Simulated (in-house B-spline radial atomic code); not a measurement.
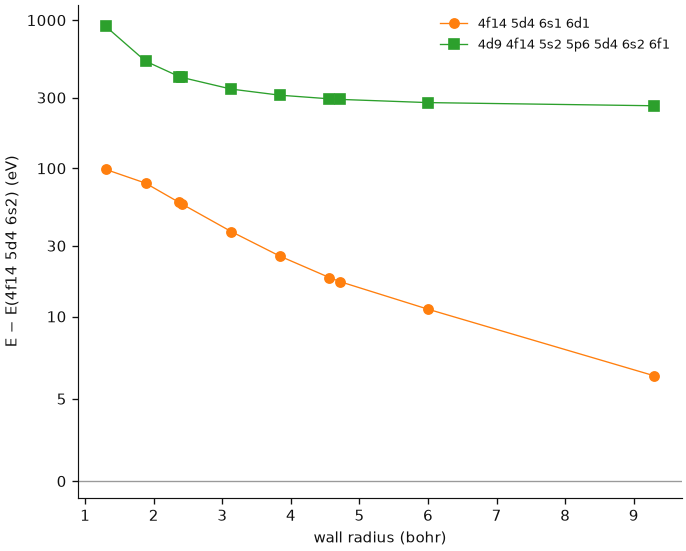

System: a free W atom, configuration [Xe] 4f14 5d4 6s2 (high spin). It is put inside a hard spherical wall of varying radius. Computed with an in-house B-spline radial code: non-relativistic r2SCAN, spin-polarised, spherical fractional occupations, point nucleus, hard spherical wall, basis-set limit. The plot shows the energy of other fillings against the starting one at the same radius, on a scale that is linear within ±10 eV and logarithmic beyond.

Which of the fillings is lower at each radius?

Answer. Against 4f14 5d4 6s2: 4f14 5d4 6s1 6d1 lies 6.40 eV above it at 9.3 bohr and never crosses it, ending at 98.4 eV at 1.3 bohr; 4d9 4f14 5s2 5p6 5d4 6s2 6f1 lies 264.7 eV above it at 9.3 bohr and never crosses it, ending at 908.4 eV at 1.3 bohr. At the tightest wall the lowest of the fillings run is 4f14 5d4 6s2; others weren't tried.

Cost: 30 timed runs behind this took 0.11 to 0.2 s of wall time each (median 0.15 s), on one thread (processor not recorded).
